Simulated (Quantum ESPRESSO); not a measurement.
**Carriers in AlN**

How do electrons and holes move in AlN? Find the band edges, their curvature and the transport coefficients against doping.

Program: Quantum ESPRESSO 7.5. Level of theory: DFT PBEsol, scalar-relativistic, plane waves, GBRV ultrasoft pseudopotentials. Results are calculated unless marked as measured.

The structure was built from a prototype and need not be the compound's stable phase.

## 1. The structure

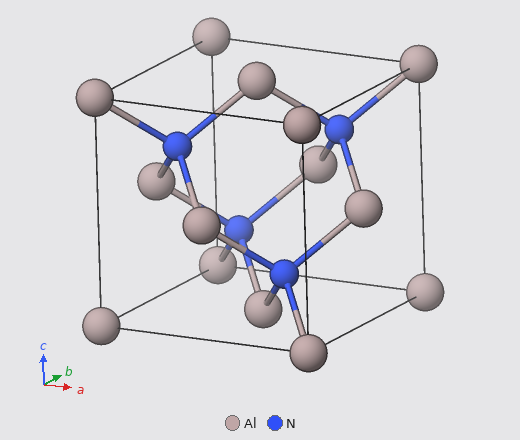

The cell as given, slightly off an axis (aluminium light grey, nitrogen blue). This picture shows the conventional cell, with its axes. Bonds to atoms that aren't drawn are left out. Some periodic images of atoms are drawn too.

## 2. A first look on a coarse mesh

A cheap first run: it tells metal from semiconductor and sets the mesh and the occupations of what follows.

probe.in

```
 &control
    calculation='scf',
    prefix='x',
    outdir='./tmp',
    pseudo_dir='./pseudo',
    tprnfor=.true.,
    tstress=.true.,
    verbosity='high',
 /
 &system
    ibrav=0,
    nat=2,
    ntyp=2,
    ecutwfc=45.0,
    ecutrho=270.0,
    occupations='smearing',
    smearing='gaussian',
    degauss=0.01,
 /
 &electrons
    conv_thr=1.0d-07,
    mixing_beta=0.7,
    electron_maxstep=100,
 /
ATOMIC_SPECIES
 Al     26.9815  Al.upf
 N      14.0070  N.upf
CELL_PARAMETERS angstrom
     0.000000000    2.190000000    2.190000000
     2.190000000    0.000000000    2.190000000
     2.190000000    2.190000000    0.000000000
ATOMIC_POSITIONS crystal
 Al     0.000000000   0.000000000   0.000000000
 N      0.250000000   0.250000000   0.250000000
K_POINTS automatic
 8 8 8 0 0 0
```

The run is started by

```bash
> OMP_NUM_THREADS=1 mpirun -n 4 pw.x -nk 4 -in probe.in > probe.out
```

Output:

```text
Program PWSCF v.7.5

     This program is part of the open-source Quantum ESPRESSO suite
     for quantum simulation of materials; please cite
         "P. Giannozzi et al., J. Phys.:Condens. Matter 21 395502 (2009);
         "P. Giannozzi et al., J. Phys.:Condens. Matter 29 465901 (2017);
         "P. Giannozzi et al., J. Chem. Phys. 152 154105 (2020);
     in publications or presentations arising from this work. More details at

     Message from routine setup:
     using ibrav=0 with symmetry is DISCOURAGED, use correct ibrav instead

     G-vector sticks info
     --------------------
     sticks:   dense  smooth     PW     G-vecs:    dense   smooth      PW
     Sum         649     433    139                10777     5817    1067

     Using Slab Decomposition

     bravais-lattice index     =            0
     lattice parameter (alat)  =       5.8527  a.u.
     unit-cell volume          =     141.7617 (a.u.)^3
     number of atoms/cell      =            2
     number of atomic types    =            2
     number of electrons       =         8.00
     number of Kohn-Sham states=            8
     kinetic-energy cutoff     =      45.0000  Ry
     charge density cutoff     =     270.0000  Ry
     scf convergence threshold =      1.0E-07
     mixing beta               =       0.7000
     number of iterations used =            8  plain     mixing
     Exchange-correlation= SLA  PW   PSX  PSC
                           (   1   4  10   8   0   0   0)

     celldm(1)=   5.852723  celldm(2)=   0.000000  celldm(3)=   0.000000
     celldm(4)=   0.000000  celldm(5)=   0.000000  celldm(6)=   0.000000

     crystal axes: (cart. coord. in units of alat)
               a(1) = (   0.000000   0.707107   0.707107 )
               a(2) = (   0.707107   0.000000   0.707107 )
               a(3) = (   0.707107   0.707107   0.000000 )

     reciprocal axes: (cart. coord. in units 2 pi/alat)
               b(1) = ( -0.707107  0.707107  0.707107 )
               b(2) = (  0.707107 -0.707107  0.707107 )
               b(3) = (  0.707107  0.707107 -0.707107 )

     PseudoPot. # 1 for Al read from file:
     ./pseudo/Al.upf
     Pseudo is Ultrasoft + core correction, Zval =  3.0
     Using radial grid of  893 points,  3 beta functions with:
                l(1) =   0
                l(2) =   1
                l(3) =   2
     Q(r) pseudized with  8 coefficients,  rinner =    0.900   0.900   0.900
                                                       0.900   0.900

     PseudoPot. # 2 for N  read from file:
     ./pseudo/N.upf
     Pseudo is Ultrasoft + core correction, Zval =  5.0
     Using radial grid of  729 points,  4 beta functions with:
                l(1) =   0
                l(2) =   0
                l(3) =   1
                l(4) =   1
     Q(r) pseudized with  8 coefficients,  rinner =    0.900   0.900   0.900

     atomic species   valence    mass     pseudopotential
     Al                3.00    26.98150     Al( 1.00)
     N                 5.00    14.00700     N ( 1.00)

     24 Sym. Ops. (no inversion) found

                                    s                        frac. trans.

      isym =  1     identity

 cryst.   s( 1) = (     1          0          0      )
                  (     0          1          0      )
                  (     0          0          1      )

 cart.    s( 1) = (  1.0000000 -0.0000000  0.0000000 )
                  ( -0.0000000  1.0000000  0.0000000 )
                  ( -0.0000000  0.0000000  1.0000000 )

      isym =  2     180 deg rotation - cart. axis [0,0,1]

 cryst.   s( 2) = (     0          1         -1      )
                  (     1          0         -1      )
                  (     0          0         -1      )

 cart.    s( 2) = ( -1.0000000  0.0000000  0.0000000 )
                  (  0.0000000 -1.0000000  0.0000000 )
                  (  0.0000000 -0.0000000  1.0000000 )

      isym =  3     180 deg rotation - cart. axis [0,1,0]

 cryst.   s( 3) = (     0         -1          1      )
                  (     0         -1          0      )
                  (     1         -1          0      )

 cart.    s( 3) = ( -1.0000000 -0.0000000 -0.0000000 )
                  (  0.0000000  1.0000000 -0.0000000 )
                  (  0.0000000  0.0000000 -1.0000000 )

      isym =  4     180 deg rotation - cart. axis [1,0,0]

 cryst.   s( 4) = (    -1          0          0      )
                  (    -1          0          1      )
                  (    -1          1          0      )

 cart.    s( 4) = (  1.0000000  0.0000000 -0.0000000 )
                  ( -0.0000000 -1.0000000 -0.0000000 )
                  ( -0.0000000 -0.0000000 -1.0000000 )

      isym =  5     120 deg rotation - cart. axis [-1,-1,-1]

 cryst.   s( 5) = (     0          0          1      )
[...]
cart.    s( 5) = (  0.0000000  1.0000000 -0.0000000 )
[...]
isym =  6     120 deg rotation - cart. axis [-1,1,1]

 cryst.   s( 6) = (     1         -1          0      )
[...]
cart.    s( 6) = ( -0.0000000 -1.0000000 -0.0000000 )
[...]
isym =  7     120 deg rotation - cart. axis [1,1,-1]

 cryst.   s( 7) = (    -1          1          0      )
[...]
cart.    s( 7) = ( -0.0000000  1.0000000  0.0000000 )
[...]
isym =  8     120 deg rotation - cart. axis [1,-1,1]

 cryst.   s( 8) = (     0          0         -1      )
[...]
cart.    s( 8) = (  0.0000000 -1.0000000  0.0000000 )
[...]
isym =  9     120 deg rotation - cart. axis [1,1,1]

 cryst.   s( 9) = (     0          1          0      )
[...]
cart.    s( 9) = ( -0.0000000  0.0000000  1.0000000 )
[...]
isym = 10     120 deg rotation - cart. axis [-1,1,-1]

 cryst.   s(10) = (    -1          0          1      )
[...]
cart.    s(10) = (  0.0000000 -0.0000000  1.0000000 )
[...]
isym = 11     120 deg rotation - cart. axis [1,-1,-1]

 cryst.   s(11) = (     1          0         -1      )
[...]
cart.    s(11) = (  0.0000000  0.0000000 -1.0000000 )
[...]
isym = 12     120 deg rotation - cart. axis [-1,-1,1]

 cryst.   s(12) = (     0         -1          0      )
[...]
cart.    s(12) = ( -0.0000000 -0.0000000 -1.0000000 )
[...]
isym = 13     inv. 180 deg rotation - cart. axis [1,1,0]

 cryst.   s(13) = (     1          0         -1      )
[...]
k = 0.3536 0.1768-0.1768 (   724 PWs)   bands (ev):

    -6.6295   2.2962   5.9317   6.0132  13.7167  16.3340  18.1525  18.9910

     occupation numbers
     1.0000   1.0000   1.0000   1.0000   0.0000   0.0000   0.0000   0.0000

          k =-0.2652-0.4419 0.4419 (   722 PWs)   bands (ev):

[...]
occupation numbers
[...]
k =-0.1768-0.3536 0.3536 (   730 PWs)   bands (ev):

[...]
occupation numbers
[...]
k =-0.0884-0.2652 0.2652 (   730 PWs)   bands (ev):

[...]
occupation numbers
[...]
k = 0.0000-0.1768 0.1768 (   706 PWs)   bands (ev):

[...]
occupation numbers
[...]
k = 0.3536 0.0000 0.0000 (   713 PWs)   bands (ev):

[...]
occupation numbers
[...]
k = 0.4419 0.0884-0.0884 (   722 PWs)   bands (ev):

[...]
occupation numbers
[...]
k =-0.1768-0.5303 0.5303 (   713 PWs)   bands (ev):

[...]
occupation numbers
[...]
k =-0.0884-0.4419 0.4419 (   718 PWs)   bands (ev):

[...]
occupation numbers
[...]
k = 0.0000-0.3536 0.3536 (   716 PWs)   bands (ev):

[...]
k = 0.5303-0.0000 0.0000 (   725 PWs)   bands (ev):

[...]
k =-0.0884-0.6187 0.6187 (   726 PWs)   bands (ev):

[...]
k = 0.0000-0.5303 0.5303 (   718 PWs)   bands (ev):

[...]
k =-0.7071 0.0000 0.0000 (   740 PWs)   bands (ev):

[...]
k = 0.3536 0.1768 0.0000 (   723 PWs)   bands (ev):

[...]
occupation numbers
[...]
k =-0.2652-0.4419 0.6187 (   725 PWs)   bands (ev):

[...]
occupation numbers
[...]
k =-0.1768-0.3536 0.5303 (   722 PWs)   bands (ev):

[...]
occupation numbers
[...]
k =-0.1768-0.5303 0.7071 (   728 PWs)   bands (ev):

[...]
occupation numbers
[...]
k =-0.0884-0.4419 0.6187 (   719 PWs)   bands (ev):

    -5.5291   2.3215   3.6078   4.8750  12.4536  16.9836  18.6260  19.9129

     occupation numbers
     1.0000   1.0000   1.0000   1.0000   0.0000   0.0000   0.0000   0.0000

          k = 0.0000-0.3536 0.5303 (   720 PWs)   bands (ev):

    -5.6456   2.3534   3.4346   5.2603  13.1772  16.7458  18.3732  19.7154

     occupation numbers
     1.0000   1.0000   1.0000   1.0000   0.0000   0.0000   0.0000   0.0000

          k =-0.7071 0.1768-0.0000 (   730 PWs)   bands (ev):

    -5.4303   2.1559   4.3249   4.4214  11.2150  16.1843  19.9241  20.4181

     occupation numbers
     1.0000   1.0000   1.0000   1.0000   0.0000   0.0000   0.0000   0.0000

          k =-0.7071 0.3536 0.0000 (   724 PWs)   bands (ev):

    -5.3990   2.9334   3.2878   4.0042  12.7071  17.9889  18.5134  18.6401

     occupation numbers
     1.0000   1.0000   1.0000   1.0000   0.0000   0.0000   0.0000   0.0000

     the Fermi energy is     9.0817 ev

!    total energy              =     -26.96824825 Ry
     estimated scf accuracy    <       0.00000004 Ry
     smearing contrib. (-TS)   =      -0.00000000 Ry
     internal energy E=F+TS    =     -26.96824825 Ry

     The total energy is F=E-TS. E is the sum of the following terms:
     one-electron contribution =      -1.04565776 Ry
     hartree contribution      =       5.59898755 Ry
     xc contribution           =      -9.78140886 Ry
     ewald contribution        =     -21.74016919 Ry

     convergence has been achieved in   7 iterations

     Forces acting on atoms (cartesian axes, Ry/au):

     atom    1 type  1   force =     0.00000000    0.00000000   -0.00000000
     atom    2 type  2   force =     0.00000000   -0.00000000    0.00000000
     The non-local contrib.  to forces
     atom    1 type  1   force =    -0.00000000   -0.00000000    0.00000000
     atom    2 type  2   force =    -0.00000000    0.00000000   -0.00000000
     The ionic contribution  to forces
     atom    1 type  1   force =     0.00000000    0.00000000    0.00000000
     atom    2 type  2   force =    -0.00000000    0.00000000   -0.00000000
     The local contribution  to forces
     atom    1 type  1   force =    -0.00000000   -0.00000000   -0.00000000
     atom    2 type  2   force =     0.00000000    0.00000000    0.00000000
     The core correction contribution to forces
     atom    1 type  1   force =     0.00000000   -0.00000000   -0.00000000
     atom    2 type  2   force =     0.00000000    0.00000000    0.00000000
     The Hubbard contrib.    to forces
     atom    1 type  1   force =     0.00000000    0.00000000    0.00000000
     atom    2 type  2   force =     0.00000000    0.00000000    0.00000000
     The SCF correction term to forces
     atom    1 type  1   force =    -0.00000000   -0.00000000   -0.00000000
     atom    2 type  2   force =    -0.00000000   -0.00000000   -0.00000000

     Total force =     0.000000     Total SCF correction =     0.000000

     Computing stress (Cartesian axis) and pressure

          total   stress  (Ry/bohr**3)                   (kbar)     P=       -0.33
  -0.00000221   0.00000000  -0.00000000           -0.33        0.00       -0.00
   0.00000000  -0.00000221  -0.00000000            0.00       -0.33       -0.00
  -0.00000000  -0.00000000  -0.00000221           -0.00       -0.00       -0.33

     kinetic stress (kbar)   8968.96      0.00     -0.00
                                0.00   8968.96      0.00
                               -0.00      0.00   8968.96

     local   stress (kbar)  -3643.72      0.00      0.00
                                0.00  -3643.72      0.00
                                0.00      0.00  -3643.72

     nonloc. stress (kbar)   2693.62     -0.00      0.00
                               -0.00   2693.62     -0.00
                                0.00      0.00   2693.62

     hartree stress (kbar)   1936.68     -0.00     -0.00
                               -0.00   1936.68     -0.00
                               -0.00     -0.00   1936.68

     exc-cor stress (kbar)    610.11      0.00     -0.00
                                0.00    610.11     -0.00
                               -0.00     -0.00    610.11

     corecor stress (kbar)  -3046.10      0.00      0.00
                                0.00  -3046.10      0.00
                                0.00      0.00  -3046.10

     ewald   stress (kbar)  -7519.87      0.00      0.00
                                0.00  -7519.87      0.00
                                0.00      0.00  -7519.87

     hubbard stress (kbar)      0.00      0.00      0.00
                                0.00      0.00      0.00
                                0.00      0.00      0.00

     DFT-D   stress (kbar)      0.00      0.00      0.00
[...]
XDM     stress (kbar)      0.00      0.00      0.00
[...]
dft-nl  stress (kbar)      0.00      0.00      0.00
                                0.00      0.00      0.00
                                0.00      0.00      0.00

     TS-vdW  stress (kbar)      0.00      0.00      0.00
                                0.00      0.00      0.00
                                0.00      0.00      0.00

     MDB     stress (kbar)      0.00      0.00      0.00
                                0.00      0.00      0.00
                                0.00      0.00      0.00

     3D-RISM stress (kbar)      0.00      0.00      0.00
                                0.00      0.00      0.00
                                0.00      0.00      0.00

     Writing all to output data dir ./tmp/x.save/ :
     XML data file, charge density, pseudopotentials, collected wavefunctions

   JOB DONE.
```

The job ended after 1.5 s (4 MPI ranks of Arm Neoverse V1, shared host; peak memory 0.08 GiB).

This step gave:

```yaml
free_energy: -366.9217 eV
energy_per_atom: -183.4609 eV
volume_per_atom: 10.50 Å³
pressure: -0.033 GPa
gap_on_the_ground_state_mesh: 3.176 eV
```

The cell starts near rest (0.0 GPa), and the mesh shows a gap of 3.18 eV.

[end of part 1 of 5]

[Launcher and loader lines and one remark on files are left out of these logs.]

[Logs are printed without paths, hosts, clocks, repeated set-up lines and the standing remarks that a program may print on its own settings, such as how far it seeks lower states.]

[Hosts, paths, dates, database ids (printed as entryN), source tags and the programs' standing remarks are cut or masked in the printed files.]
